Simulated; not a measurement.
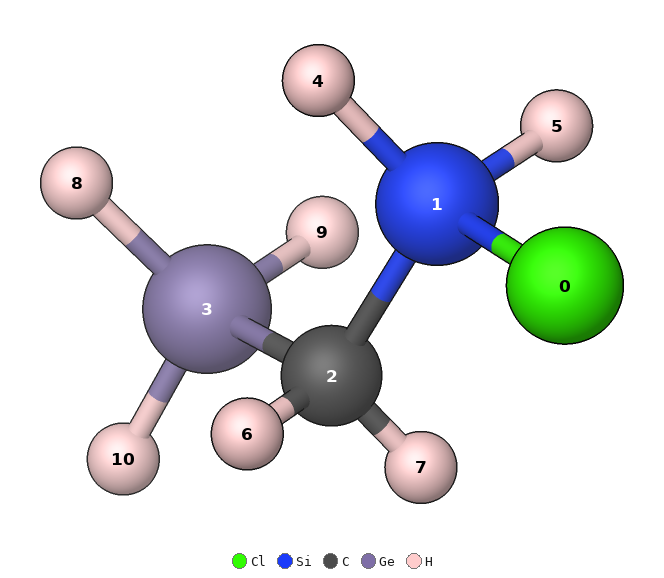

Starting geometry of the run. Atoms are numbered from 0, in the order of the input.

Input:

```yaml
crystal:
  periodic: [false, false, false]
  atoms:
    - {symbol: Cl, position_ang: [-2.615892, 1.904335, -0.825554]}
    - {symbol: Si, position_ang: [-0.759491, 1.347057, -0.120466]}
    - {symbol: C, position_ang: [-0.516504, -0.480658, -0.295945]}
    - {symbol: Ge, position_ang: [1.228118, -1.102575, 0.359237]}
    - {symbol: H, position_ang: [0.251381, 2.094444, -0.906937]}
    - {symbol: H, position_ang: [-0.689215, 1.757478, 1.302786]}
    - {symbol: H, position_ang: [-0.606611, -0.763831, -1.348265]}
    - {symbol: H, position_ang: [-1.297039, -1.009939, 0.257525]}
    - {symbol: H, position_ang: [2.357726, -0.408778, -0.419855]}
    - {symbol: H, position_ang: [1.374048, -0.771557, 1.853662]}
    - {symbol: H, position_ang: [1.338977, -2.623076, 0.164412]}
basis:
  gaussian: {orbitals: "6-31G*"}
hamiltonian: {xc: {name: r2SCAN}}
md: {timestep: 1 fs, n_steps: 20, ensemble: nvt_langevin, temperature: 300, initial_velocities: maxwell_boltzmann, friction: 0.01, seed: 846}
```

Command:

```sh
dft run in.yaml --threads 4 --pin off --events-out ev --progress --plain --max-ram 10444MiB
```

What the program printed (its end):

```
mean field -78059.44391060 eV, -2868.6316531232 hartree, gradient 2.0e-5 eV, S^2 0.000000; 0 other end points of the search recorded, 0 dependent functions left out
the calculation of the forces begins
reference -78059.44392318 eV, -2868.6316535853 hartree; 38, 38 occupied and 64, 64 virtual orbitals, 1275 factors
md step    19: t =    19.00 fs  T =   236.0 K  F+E_penalty+E_count = -78059.44391060 eV  E_kin = 0.335488 eV  (29 SCF iters)
these checks for a lower state are left out or cut short: starts, cluster_reference, orbital_swaps, neighbouring_geometries, increment
1275 factors; their error is unknown
mean field -78059.42689829 eV, -2868.6310279322 hartree, gradient 1.9e-5 eV, S^2 0.000000; 0 other end points of the search recorded, 0 dependent functions left out
the calculation of the forces begins
reference -78059.42691084 eV, -2868.6310283936 hartree; 38, 38 occupied and 64, 64 virtual orbitals, 1275 factors
1275 factors; their error is unknown
mean field -78059.42689829 eV, -2868.6310279322 hartree, gradient 2.0e-5 eV, S^2 0.000000; 1 other end points of the search recorded, 0 dependent functions left out
the calculation of the forces begins
reference -78059.42691084 eV, -2868.6310283936 hartree; 38, 38 occupied and 64, 64 virtual orbitals, 1275 factors
md step    20: t =    20.00 fs  T =   247.9 K  F+E_penalty+E_count = -78059.42689829 eV  E_kin = 0.352508 eV  (28 SCF iters)
Total energy: -78059.42691084 eV, -2868.6310283936 hartree
Atom 0 at    -2.655317     1.858793    -0.865710 Å, force     0.198245    -0.021020     0.230000 eV/Å
Atom 1 at    -0.733210     1.384206    -0.174070 Å, force    -0.647697    -0.553714     0.610048 eV/Å
Atom 2 at    -0.499446    -0.471903    -0.259718 Å, force    -0.914007     0.087232     0.938686 eV/Å
Atom 3 at     1.220733    -1.114040     0.401969 Å, force     1.100982    -0.029794    -0.020265 eV/Å
Atom 4 at     0.148148     2.055763    -1.118593 Å, force     0.482451     0.324538    -0.145062 eV/Å
Atom 5 at    -0.578810     1.813367     1.268884 Å, force    -0.040486     0.109990    -0.546848 eV/Å
Atom 6 at    -0.745258    -0.788231    -1.256876 Å, force     0.395898    -0.290890    -0.945346 eV/Å
Atom 7 at    -1.283248    -1.003329     0.332287 Å, force     0.400104     0.483191     0.067114 eV/Å
Atom 8 at     2.449044    -0.400895    -0.375467 Å, force    -0.834796    -0.415775     0.571309 eV/Å
Atom 9 at     1.372975    -0.847564     1.975065 Å, force    -0.136417    -0.131321    -0.941413 eV/Å
Atom 10 at     1.322783    -2.653290     0.106706 Å, force    -0.004277     0.437564     0.181777 eV/Å
Dipole moment:     0.259468    -0.237645     0.091244 e Å
```

The calculation finished and met its thresholds.

Run time: the run behind this (11 atoms in its input) took 25 s of wall time on 4 threads of Intel Xeon 6975P-C. The host was shared with other jobs. The program was a development build.
